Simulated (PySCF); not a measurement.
**CH₃B₂F₃O₂: NMR shifts at several levels of theory**

How much do the NMR shifts of CH₃B₂F₃O₂ (`BOBOC(F)(F)F`) depend on the level of theory, and what does each level cost?

Computed with PySCF 2.14.0, with density-fitted response routines of our own, on a single molecule in the gas phase. Atoms are numbered from 0 throughout.

### 1 Starting geometry

11 atoms, charge 0, multiplicity 1; geometry from: GFN2-xTB. The atoms were then displaced at random by about 0.01 Å, so the start is not that level's minimum.

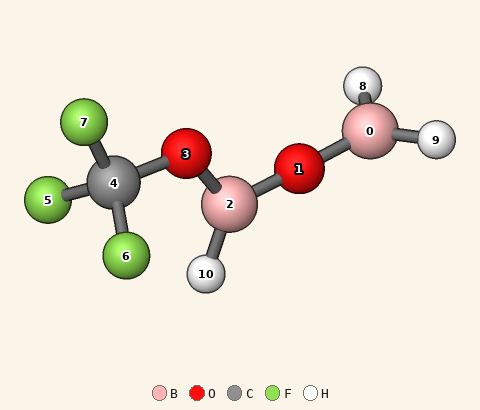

The starting geometry (boron pink, oxygen red, carbon grey, fluorine green, hydrogen white), atoms numbered.

### 2 Geometry optimisation at PBE0-D3(BJ)/def2-SVP

Job settings and geometry (Å):

```
{"job": {"xc": "PBE0", "basis": "def2-SVP", "d3": "d3bj", "grid": 1, "shake": 0.01, "kind": "geom"}, "charge": 0, "multiplicity": 1}
B      2.677040     0.264800    -0.014980
O      1.424290    -0.118660    -0.207850
B      0.178290    -0.469650    -0.368460
O     -0.744680     0.411220     0.160730
C     -2.062240     0.165800     0.067860
F     -2.515070     0.079970    -1.188500
F     -2.433720    -0.971440     0.679570
F     -2.744000     1.155580     0.646540
H      3.168690     0.963820    -0.820570
H      3.225510    -0.046230     0.963200
H     -0.136010    -1.461040    -0.893290
```

The run is started by

```
> OMP_NUM_THREADS=1 python probes_run.py task.json out
```

The driver reads the jobs from task.json and runs them one after another.

The program printed:

```text
step   0  E = -538.76050784  max force = 0.024772
step   1  E = -538.76448972  max force = 0.012746
step   2  E = -538.76461135  max force = 0.009770
step   3  E = -538.76495423  max force = 0.002690
step   4  E = -538.76495905  max force = 0.003006
step   5  E = -538.76503903  max force = 0.000393
step   6  E = -538.76505984  max force = 0.000395
step   7  E = -538.76507335  max force = 0.000717
step   8  E = -538.76508094  max force = 0.000400
optimisation converged
```

Wall time 79 s (1 thread of Arm Neoverse N1, shared host); peak memory 0.52 GiB.

Step by step:

| step | energy from step 0 (eV) | largest force component (eV/Å) |
| --- | --- | --- |
| 0 | 0.0000 | 1.2738 |
| 1 | -0.1084 | 0.6554 |
| 2 | -0.1117 | 0.5024 |
| 3 | -0.1210 | 0.1383 |
| 4 | -0.1211 | 0.1546 |
| 5 | -0.1233 | 0.0202 |
| 6 | -0.1239 | 0.0203 |
| 7 | -0.1242 | 0.0369 |
| 8 | -0.1244 | 0.0206 |

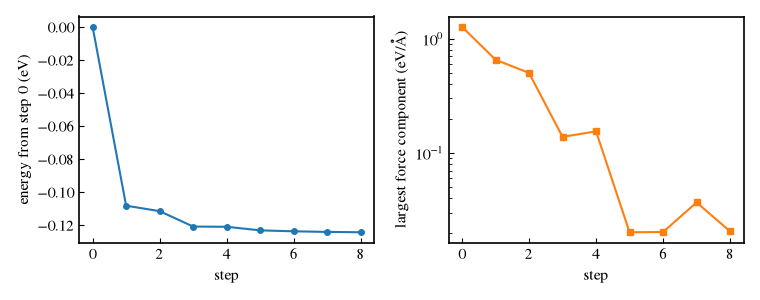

Energy and largest force along the relaxation.

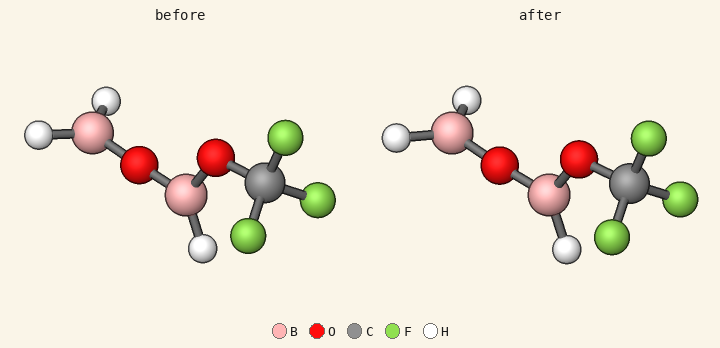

The geometry before (left) and after (right).

Close pairs (by a distance rule), those that changed most:

| bond | before (Å) | after (Å) | change (Å) |
| --- | --- | --- | --- |
| B0–H9 | 1.164 | 1.209 | +0.045 |
| B2–H10 | 1.165 | 1.202 | +0.037 |
| B0–H8 | 1.174 | 1.209 | +0.034 |
| O1–B2 | 1.304 | 1.329 | +0.025 |
| C4–F7 | 1.334 | 1.320 | -0.014 |
| B0–O1 | 1.324 | 1.338 | +0.014 |
| C4–F6 | 1.344 | 1.331 | -0.013 |
| C4–F5 | 1.338 | 1.331 | -0.007 |

The next job starts from the end point, and lists it.

| at the end point | value |
| --- | --- |
| rotational constants (GHz, main isotopes) | 5.057, 1.009, 0.994 |
| dipole moment (D) | 1.29 |

### 3 NMR shieldings: HF/pcSseg-1

Job settings and geometry (Å):

```
{"job": {"kind": "nmr", "xc": "HF", "basis": "pcSseg-1", "pop": false}, "charge": 0, "multiplicity": 1}
B      2.695221     0.310468    -0.045027
O      1.430497    -0.084231    -0.233184
B      0.161013    -0.460025    -0.350323
O     -0.786483     0.411645     0.147092
C     -2.104097     0.149650     0.088440
F     -2.526472     0.039030    -1.169253
F     -2.409346    -0.981454     0.720472
F     -2.761566     1.139364     0.662988
H      3.224075     0.972632    -0.906712
H      3.258380    -0.017850     0.973471
H     -0.146658    -1.503333    -0.861963
```

Level: GIAO HF/pcSseg-1 NMR shielding, non-relativistic, gas phase.

The program printed:

```text
final grid: 106968 points
cycle   1  E = -536.8630386636  dE =  1.729e+00  |g| = 1.105e+00  |ddm| = 2.670e+00
cycle   2  E = -537.0440726944  dE = -1.810e-01  |g| = 6.395e-01  |ddm| = 8.329e-01
cycle   3  E = -537.1062252478  dE = -6.215e-02  |g| = 7.493e-02  |ddm| = 3.003e-01
cycle   4  E = -537.1078980891  dE = -1.673e-03  |g| = 2.283e-02  |ddm| = 7.472e-02
cycle   5  E = -537.1080362600  dE = -1.382e-04  |g| = 6.291e-03  |ddm| = 2.172e-02
cycle   6  E = -537.1080468166  dE = -1.056e-05  |g| = 2.110e-03  |ddm| = 5.393e-03
cycle   7  E = -537.1080481077  dE = -1.291e-06  |g| = 4.241e-04  |ddm| = 2.026e-03
cycle   8  E = -537.1080481742  dE = -6.654e-08  |g| = 1.015e-04  |ddm| = 4.924e-04
cycle   9  E = -537.1080481781  dE = -3.851e-09  |g| = 2.359e-05  |ddm| = 1.208e-04
cycle  10  E = -537.1080481783  dE = -2.216e-10  |g| = 8.937e-06  |ddm| = 2.975e-05
converged SCF energy = -537.1080481783

GIAO shielding tensors (ppm)
atom      isotropic    diamagn.    paramagn.     s11        s22        s33       span
  0 B       71.425     191.136    -119.711     24.766     74.864    114.644     89.878
  1 O      116.971     392.727    -275.756     35.197    110.703    205.013    169.817
  2 B       91.476     195.824    -104.348     77.751     88.216    108.459     30.708
  3 O      163.916     398.907    -234.991    100.150    185.082    206.515    106.364
  4 C       81.800     232.811    -151.011     78.431     80.087     86.883      8.452
  5 F      275.223     470.783    -195.559    213.225    227.324    385.121    171.896
  6 F      275.557     471.321    -195.764    214.089    227.794    384.789    170.700
  7 F      282.799     468.060    -185.260    223.398    240.465    384.535    161.137
  8 H       26.709      29.129      -2.420     25.558     26.310     28.259      2.701
  9 H       26.701      29.326      -2.625     25.546     26.309     28.248      2.702
 10 H       27.196      30.009      -2.814     23.850     27.649     30.088      6.238
```

It took 9.5 s on 1 thread of Arm Neoverse N1, shared host; peak memory 0.91 GiB.

Shifts follow as δ = σ(reference) − σ, with reference shieldings (ppm) from runs at the same level and on the same kind of geometry: ¹H TMS 31.69, ¹³C TMS 190.8, ¹⁹F CFCl3 246.4, ¹⁷O H2O 333.3, ¹¹B BF3·OEt2 115.3. The references are single molecules in the gas phase, so shifts against H2O, NH3, PH3, H3PO4 or CFCl3 are not on the usual liquid scales and can be off by tens of ppm. Atoms listed in one row are averaged.

| atoms | environment | σ (ppm) | δ (ppm) |
| --- | --- | --- | --- |
| C4 | CF3 carbon | 81.8 | 109.0 |
| H8, H9 | hydrogen on a boron bonded to O | 26.70 | 4.98 |
| H10 | hydrogen on a boron bonded to 2 O | 27.20 | 4.49 |
| B0 | boron bonded to O, 2 H | 71.4 | 43.9 |
| B2 | boron bonded to 2 O, H | 91.5 | 23.8 |
| O1 | oxygen bonded to 2 B | 117.0 | 216.3 |
| O3 | oxygen bonded to C, B | 163.9 | 169.4 |
| F5, F6, F7 | fluorine of an OCF3 group | 277.9 | -31.5 |

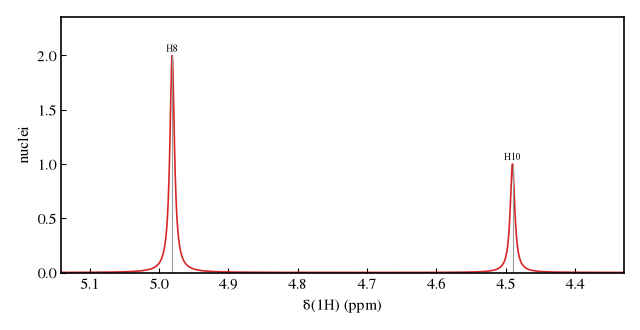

¹H lines at the computed shifts, without couplings. Lines are broadened to a width of 0.01 ppm (Lorentzian).

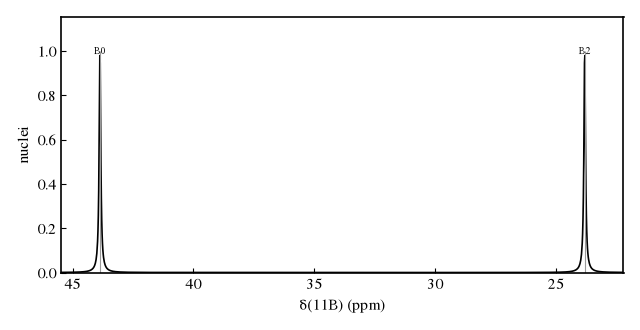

¹¹B lines at the computed shifts, without couplings. Lines are broadened to a width of 0.08 ppm (Lorentzian).

### 4 Shielding tensors: BP86/pcSseg-1

Settings changed since step 3:

```diff
@@ -1,2 +1,2 @@
-{"job": {"kind": "nmr", "xc": "HF", "basis": "pcSseg-1", "pop": false}, "charge": 0, "multiplicity": 1}
+{"job": {"kind": "nmr", "xc": "BP86", "basis": "pcSseg-1", "pop": false}, "charge": 0, "multiplicity": 1}
 B      2.695221     0.310468    -0.045027
```

Level: GIAO BP86/pcSseg-1 NMR shielding, non-relativistic, gas phase.

The program printed:

```text
coarse grid: 10552 points
cycle   1  E = -539.3028584495  dE =  1.307e+00  |g| = 1.263e+00  |ddm| = 2.843e+00
cycle   2  E = -538.4328791277  dE =  8.700e-01  |g| = 2.573e+00  |ddm| = 1.802e+00
cycle   3  E = -539.5378339327  dE = -1.105e+00  |g| = 3.474e-01  |ddm| = 1.365e+00
cycle   4  E = -539.5577693753  dE = -1.994e-02  |g| = 1.257e-01  |ddm| = 2.415e-01
cycle   5  E = -539.5601195675  dE = -2.350e-03  |g| = 3.209e-02  |ddm| = 6.759e-02
cycle   6  E = -539.5602756291  dE = -1.561e-04  |g| = 1.461e-02  |ddm| = 2.472e-02
cycle   7  E = -539.5603097650  dE = -3.414e-05  |g| = 3.066e-03  |ddm| = 8.573e-03
cycle   8  E = -539.5603115014  dE = -1.736e-06  |g| = 6.185e-04  |ddm| = 2.032e-03
final grid: 106968 points
cycle   9  E = -539.6733289470  dE = -7.563e-05  |g| = 6.928e-03  |ddm| = 2.278e-02
cycle  10  E = -539.6733052528  dE =  2.369e-05  |g| = 1.374e-02  |ddm| = 9.718e-03
cycle  11  E = -539.6733369859  dE = -3.173e-05  |g| = 1.225e-03  |ddm| = 7.126e-03
cycle  12  E = -539.6733372977  dE = -3.118e-07  |g| = 5.394e-04  |ddm| = 1.309e-03
cycle  13  E = -539.6733373465  dE = -4.882e-08  |g| = 1.128e-04  |ddm| = 3.405e-04
cycle  14  E = -539.6733373492  dE = -2.691e-09  |g| = 2.880e-05  |ddm| = 9.849e-05
cycle  15  E = -539.6733373493  dE = -1.211e-10  |g| = 1.088e-05  |ddm| = 1.931e-05
converged SCF energy = -539.6733373493

GIAO shielding tensors (ppm)
atom      isotropic    diamagn.    paramagn.     s11        s22        s33       span
  0 B       51.925     195.419    -143.493     -0.739     54.131    102.384    103.123
  1 O       37.321     390.709    -353.388    -61.914     32.357    141.520    203.434
  2 B       76.036     200.044    -124.007     63.097     67.564     97.448     34.351
  3 O      113.411     398.936    -285.526     44.033    125.951    170.248    126.214
  4 C       47.551     239.431    -191.881     45.380     46.000     51.272      5.892
  5 F      222.124     471.617    -249.494    160.039    171.373    334.959    174.920
  6 F      222.310     472.188    -249.878    161.601    170.678    334.650    173.049
  7 F      235.860     468.630    -232.770    180.592    193.812    333.177    152.586
  8 H       25.727      28.995      -3.268     25.209     25.618     26.355      1.146
  9 H       25.707      29.260      -3.553     25.179     25.580     26.362      1.183
 10 H       26.242      30.253      -4.011     23.605     25.941     29.180      5.574
```

Run time: 26 s. Hardware: 1 thread of Arm Neoverse N1, shared host; peak memory 0.75 GiB.

This run: δ C4 132.2, B0 43.3, B2 19.2, O1 295.2, H8 5.55, H10 5.02 ppm (means over like atoms).

### 5 Shielding tensors: PBE/pcSseg-1

Settings changed since step 4:

```diff
@@ -1,2 +1,2 @@
-{"job": {"kind": "nmr", "xc": "BP86", "basis": "pcSseg-1", "pop": false}, "charge": 0, "multiplicity": 1}
+{"job": {"kind": "nmr", "xc": "PBE", "basis": "pcSseg-1", "pop": false}, "charge": 0, "multiplicity": 1}
 B      2.695221     0.310468    -0.045027
```

Level: GIAO PBE/pcSseg-1 NMR shielding, non-relativistic, gas phase.

The program printed:

```text
coarse grid: 10552 points
cycle   1  E = -538.7559689936  dE =  1.301e+00  |g| = 1.238e+00  |ddm| = 2.850e+00
cycle   2  E = -537.9034682726  dE =  8.525e-01  |g| = 2.541e+00  |ddm| = 1.812e+00
cycle   3  E = -538.9814065653  dE = -1.078e+00  |g| = 3.514e-01  |ddm| = 1.378e+00
cycle   4  E = -539.0020113422  dE = -2.060e-02  |g| = 1.207e-01  |ddm| = 2.434e-01
cycle   5  E = -539.0041672642  dE = -2.156e-03  |g| = 3.310e-02  |ddm| = 6.777e-02
cycle   6  E = -539.0043353419  dE = -1.681e-04  |g| = 1.455e-02  |ddm| = 2.526e-02
cycle   7  E = -539.0043689470  dE = -3.361e-05  |g| = 3.059e-03  |ddm| = 8.824e-03
cycle   8  E = -539.0043707239  dE = -1.777e-06  |g| = 6.381e-04  |ddm| = 2.103e-03
final grid: 106968 points
cycle   9  E = -539.1161875825  dE = -6.686e-05  |g| = 1.499e-02  |ddm| = 2.501e-02
cycle  10  E = -539.1160848455  dE =  1.027e-04  |g| = 2.905e-02  |ddm| = 1.992e-02
cycle  11  E = -539.1162236297  dE = -1.388e-04  |g| = 3.114e-03  |ddm| = 1.439e-02
cycle  12  E = -539.1162255498  dE = -1.920e-06  |g| = 7.242e-04  |ddm| = 2.318e-03
cycle  13  E = -539.1162256395  dE = -8.964e-08  |g| = 1.959e-04  |ddm| = 6.054e-04
cycle  14  E = -539.1162256454  dE = -5.887e-09  |g| = 8.406e-05  |ddm| = 1.464e-04
cycle  15  E = -539.1162256465  dE = -1.103e-09  |g| = 1.184e-05  |ddm| = 4.886e-05
cycle  16  E = -539.1162256465  dE = -3.047e-11  |g| = 3.706e-06  |ddm| = 1.096e-05
converged SCF energy = -539.1162256465

GIAO shielding tensors (ppm)
atom      isotropic    diamagn.    paramagn.     s11        s22        s33       span
  0 B       50.599     195.902    -145.302     -3.199     52.811    102.186    105.385
  1 O       32.630     390.682    -358.052    -70.230     28.461    139.658    209.888
  2 B       75.362     200.292    -124.930     62.153     66.632     97.301     35.148
  3 O      112.111     398.871    -286.760     41.620    124.596    170.117    128.497
  4 C       47.970     239.516    -191.546     45.541     46.567     51.801      6.261
  5 F      221.314     471.622    -250.308    159.060    170.497    334.386    175.326
  6 F      221.501     472.195    -250.694    160.656    169.772    334.075    173.419
  7 F      235.222     468.513    -233.292    180.290    193.255    332.121    151.831
  8 H       25.613      28.929      -3.316     25.117     25.528     26.192      1.075
  9 H       25.592      29.198      -3.606     25.086     25.483     26.208      1.122
 10 H       26.157      30.227      -4.069     23.541     25.809     29.122      5.581
```

Wall time 27 s (1 thread of Arm Neoverse N1, shared host); peak memory 0.75 GiB.

In short: δ C4 132.1, B0 44.2, B2 19.4, O1 302.0, H8 5.59, H10 5.04 ppm (means over like atoms).

### 6 NMR shieldings: LC-wPBE/pcSseg-1

Settings changed since step 5:

```diff
@@ -1,2 +1,2 @@
-{"job": {"kind": "nmr", "xc": "PBE", "basis": "pcSseg-1", "pop": false}, "charge": 0, "multiplicity": 1}
+{"job": {"kind": "nmr", "xc": "LC-wPBE", "basis": "pcSseg-1", "pop": false}, "charge": 0, "multiplicity": 1}
 B      2.695221     0.310468    -0.045027
```

Method: GIAO LC-wPBE/pcSseg-1 NMR shielding, non-relativistic, gas phase.

The program printed:

```text
coarse grid: 10552 points
cycle   1  E = -538.9690842135  dE =  1.643e+00  |g| = 1.278e+00  |ddm| = 2.683e+00
cycle   2  E = -538.9882420696  dE = -1.916e-02  |g| = 1.367e+00  |ddm| = 1.125e+00
cycle   3  E = -539.2599454138  dE = -2.717e-01  |g| = 7.060e-02  |ddm| = 5.643e-01
cycle   4  E = -539.2608078330  dE = -8.624e-04  |g| = 4.755e-02  |ddm| = 6.395e-02
cycle   5  E = -539.2611770491  dE = -3.692e-04  |g| = 1.232e-02  |ddm| = 2.956e-02
cycle   6  E = -539.2612056910  dE = -2.864e-05  |g| = 2.253e-03  |ddm| = 9.243e-03
cycle   7  E = -539.2612070602  dE = -1.369e-06  |g| = 6.750e-04  |ddm| = 3.111e-03
final grid: 106968 points
cycle   8  E = -539.3675831813  dE = -7.623e-05  |g| = 1.318e-02  |ddm| = 2.406e-02
cycle   9  E = -539.3675809447  dE =  2.237e-06  |g| = 1.326e-02  |ddm| = 9.717e-03
cycle  10  E = -539.3676013138  dE = -2.037e-05  |g| = 6.305e-04  |ddm| = 4.798e-03
cycle  11  E = -539.3676013205  dE = -6.727e-09  |g| = 3.651e-04  |ddm| = 5.364e-04
cycle  12  E = -539.3676013422  dE = -2.167e-08  |g| = 9.727e-05  |ddm| = 2.208e-04
cycle  13  E = -539.3676013441  dE = -1.908e-09  |g| = 1.926e-05  |ddm| = 6.198e-05
cycle  14  E = -539.3676013443  dE = -1.478e-10  |g| = 6.219e-06  |ddm| = 2.922e-05
converged SCF energy = -539.3676013443

GIAO shielding tensors (ppm)
atom      isotropic    diamagn.    paramagn.     s11        s22        s33       span
  0 B       54.342     194.386    -140.045     -3.368     56.154    110.239    113.607
  1 O       73.963     391.443    -317.480    -20.028     69.047    172.870    192.898
  2 B       78.878     199.250    -120.372     62.842     70.903    102.891     40.049
  3 O      137.413     399.203    -261.789     69.712    152.880    189.648    119.936
  4 C       58.912     238.683    -179.771     57.277     57.475     61.983      4.706
  5 F      242.530     471.447    -228.917    181.675    192.899    353.016    171.340
  6 F      242.747     472.016    -229.268    183.033    192.562    352.647    169.615
  7 F      253.681     468.530    -214.849    197.387    212.099    351.558    154.171
  8 H       25.937      28.983      -3.046     25.303     25.760     26.747      1.445
  9 H       25.923      29.224      -3.301     25.283     25.726     26.762      1.479
 10 H       26.443      30.203      -3.760     23.627     26.412     29.289      5.663
```

Wall time 33 s (1 thread of Arm Neoverse N1, shared host); peak memory 0.81 GiB.

Key values: δ C4 129.7, B0 46.9, B2 22.3, O1 264.8, H8 5.40, H10 4.88 ppm (means over like atoms).

### 7 NMR shieldings: B3LYP/pcSseg-1

Settings changed since step 6:

```diff
@@ -1,2 +1,2 @@
-{"job": {"kind": "nmr", "xc": "LC-wPBE", "basis": "pcSseg-1", "pop": false}, "charge": 0, "multiplicity": 1}
+{"job": {"kind": "nmr", "xc": "B3LYP", "basis": "pcSseg-1", "pop": false}, "charge": 0, "multiplicity": 1}
 B      2.695221     0.310468    -0.045027
```

Method: GIAO B3LYP/pcSseg-1 NMR shielding, non-relativistic, gas phase.

The program printed:

```text
coarse grid: 10552 points
cycle   1  E = -539.3505707588  dE =  1.388e+00  |g| = 1.256e+00  |ddm| = 2.783e+00
cycle   2  E = -538.9389296919  dE =  4.116e-01  |g| = 2.035e+00  |ddm| = 1.485e+00
cycle   3  E = -539.6006132972  dE = -6.617e-01  |g| = 1.835e-01  |ddm| = 1.006e+00
cycle   4  E = -539.6053331427  dE = -4.720e-03  |g| = 9.055e-02  |ddm| = 1.392e-01
cycle   5  E = -539.6066233201  dE = -1.290e-03  |g| = 9.971e-03  |ddm| = 4.042e-02
cycle   6  E = -539.6066380487  dE = -1.473e-05  |g| = 5.862e-03  |ddm| = 9.515e-03
cycle   7  E = -539.6066434119  dE = -5.363e-06  |g| = 8.977e-04  |ddm| = 3.129e-03
final grid: 106968 points
cycle   8  E = -539.6926821024  dE = -4.914e-05  |g| = 4.427e-03  |ddm| = 1.587e-02
cycle   9  E = -539.6926800857  dE =  2.017e-06  |g| = 5.978e-03  |ddm| = 4.654e-03
cycle  10  E = -539.6926849314  dE = -4.846e-06  |g| = 4.096e-04  |ddm| = 2.535e-03
cycle  11  E = -539.6926849574  dE = -2.591e-08  |g| = 2.237e-04  |ddm| = 3.960e-04
cycle  12  E = -539.6926849653  dE = -7.933e-09  |g| = 7.353e-05  |ddm| = 1.397e-04
cycle  13  E = -539.6926849662  dE = -9.197e-10  |g| = 1.520e-05  |ddm| = 4.234e-05
converged SCF energy = -539.6926849662

GIAO shielding tensors (ppm)
atom      isotropic    diamagn.    paramagn.     s11        s22        s33       span
  0 B       52.880     194.297    -141.417      0.157     55.600    102.882    102.725
  1 O       51.101     391.715    -340.613    -46.838     46.972    153.170    200.008
  2 B       76.624     198.754    -122.130     62.630     69.368     97.873     35.243
  3 O      121.433     399.561    -278.127     52.461    137.042    174.796    122.335
  4 C       50.140     237.704    -187.563     48.062     49.218     53.141      5.079
  5 F      232.926     472.051    -239.125    169.375    180.234    349.168    179.792
  6 F      233.155     472.626    -239.471    170.906    179.733    348.826    177.920
  7 F      244.973     468.970    -223.996    186.263    201.415    347.241    160.978
  8 H       26.038      29.088      -3.050     25.380     25.860     26.874      1.494
  9 H       26.021      29.340      -3.319     25.354     25.832     26.877      1.524
 10 H       26.544      30.379      -3.835     23.751     26.464     29.418      5.667
```

It took 18 s on 1 thread of Arm Neoverse N1, shared host; peak memory 0.87 GiB.

Key values: δ C4 129.1, B0 45.0, B2 21.2, O1 282.9, H8 5.35, H10 4.84 ppm (means over like atoms).

### 8 Shielding tensors: CAM-B3LYP/pcSseg-1

Settings changed since step 7:

```diff
@@ -1,2 +1,2 @@
-{"job": {"kind": "nmr", "xc": "B3LYP", "basis": "pcSseg-1", "pop": false}, "charge": 0, "multiplicity": 1}
+{"job": {"kind": "nmr", "xc": "CAM-B3LYP", "basis": "pcSseg-1", "pop": false}, "charge": 0, "multiplicity": 1}
 B      2.695221     0.310468    -0.045027
```

Level: GIAO CAM-B3LYP/pcSseg-1 NMR shielding, non-relativistic, gas phase.

The program printed:

```text
coarse grid: 10552 points
cycle   1  E = -539.1685721635  dE =  1.522e+00  |g| = 1.262e+00  |ddm| = 2.713e+00
cycle   2  E = -539.0474072500  dE =  1.212e-01  |g| = 1.609e+00  |ddm| = 1.238e+00
cycle   3  E = -539.4389558898  dE = -3.915e-01  |g| = 8.790e-02  |ddm| = 7.076e-01
cycle   4  E = -539.4396661480  dE = -7.103e-04  |g| = 6.793e-02  |ddm| = 7.426e-02
cycle   5  E = -539.4404001071  dE = -7.340e-04  |g| = 7.855e-03  |ddm| = 3.285e-02
cycle   6  E = -539.4404112232  dE = -1.112e-05  |g| = 2.013e-03  |ddm| = 6.575e-03
cycle   7  E = -539.4404119806  dE = -7.574e-07  |g| = 1.016e-03  |ddm| = 1.925e-03
final grid: 106968 points
cycle   8  E = -539.5272916637  dE = -3.844e-05  |g| = 3.403e-03  |ddm| = 1.204e-02
cycle   9  E = -539.5272915466  dE =  1.172e-07  |g| = 3.686e-03  |ddm| = 2.911e-03
cycle  10  E = -539.5272932645  dE = -1.718e-06  |g| = 2.326e-04  |ddm| = 1.445e-03
cycle  11  E = -539.5272932733  dE = -8.752e-09  |g| = 1.455e-04  |ddm| = 2.245e-04
cycle  12  E = -539.5272932767  dE = -3.485e-09  |g| = 3.537e-05  |ddm| = 8.771e-05
cycle  13  E = -539.5272932770  dE = -2.325e-10  |g| = 1.127e-05  |ddm| = 2.302e-05
converged SCF energy = -539.5272932770

GIAO shielding tensors (ppm)
atom      isotropic    diamagn.    paramagn.     s11        s22        s33       span
  0 B       52.199     193.914    -141.715     -4.229     55.470    105.357    109.586
  1 O       58.265     391.835    -333.569    -41.561     54.585    161.772    203.333
  2 B       77.010     198.455    -121.445     61.613     69.864     99.554     37.940
  3 O      126.863     399.770    -272.907     58.083    143.112    179.393    121.310
  4 C       53.353     237.578    -184.225     51.319     52.447     56.292      4.973
  5 F      236.989     472.098    -235.109    173.836    184.908    352.224    178.388
  6 F      237.224     472.671    -235.448    175.315    184.514    351.843    176.528
  7 F      248.419     469.032    -220.613    189.630    205.017    350.612    160.982
  8 H       25.969      28.992      -3.023     25.287     25.811     26.810      1.523
  9 H       25.954      29.233      -3.279     25.263     25.779     26.819      1.556
 10 H       26.472      30.263      -3.791     23.632     26.444     29.340      5.708
```

Wall time 25 s (1 thread of Arm Neoverse N1, shared host); peak memory 0.84 GiB.

Key values: δ C4 129.1, B0 47.1, B2 22.3, O1 280.3, H8 5.37, H10 4.86 ppm (means over like atoms).

[end of part 1 of 2]
